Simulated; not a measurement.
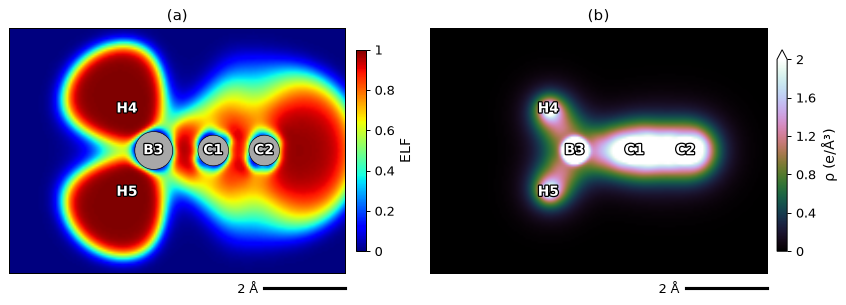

*C2H2B (charge −1). (a) electron localisation function; (b) electron density on the molecular plane. Grey discs cover the atomic cores in the ELF map.*

Geometry: PBE0-D4/def2-TZVPD.

All numbers below come from an electronic-structure code, isolated molecule in a Gaussian basis; Kohn-Sham density functional theory, functional PBE0.

Input

```
basis:
  gaussian:
    orbitals: def2-TZVPD
crystal:
  periodic: [false, false, false]
  atoms:
    - {symbol: C, position_ang: [-1.827551, 0.178456, 2.118191]}
    - {symbol: C, position_ang: [-2.466955, 0.643963, 3.093578]}
    - {symbol: B, position_ang: [-1.080392, -0.365423, 0.978507]}
    - {symbol: H, position_ang: [-0.013020, -0.929047, 1.112220]}
    - {symbol: H, position_ang: [-1.487267, -0.282616, -0.162743]}
total_charge: -1
hamiltonian:
  xc: {name: PBE0}
output:
  forces: true
  orbitals: {seedname: orbitals}
```

Launched as:

```sh
dft run input.yaml --threads 2 --pin off --max-ram 4350MiB --events-out events.jsonl --progress --plain --runs-dir runs
```

> What does the map show?

Atoms in the plane: C, B and H.
C–C (1.26 Å): the density is about 2.8 e/Å³ at the midpoint; the ELF peaks at about 0.90 between the atoms; a short, multiple covalent bond.
C–B (1.47 Å): ρ at the midpoint is about 1.6 e/Å³; the ELF peaks at about 0.95 between the atoms; a covalent bond.
B–H (1.21 Å): the density is about 1.2 e/Å³ at the midpoint; the ELF climbs to about 1 towards the hydrogen, as it does in any bond to H; an ordinary covalent bond to hydrogen.
The ELF also peaks beside C2, away from the bonds: lone-pair regions.

Cost: the run behind this (5 atoms in its input) took 1.2 s (wall time) on 2 threads of Arm Neoverse V2. The host was shared, and the program was a development build.
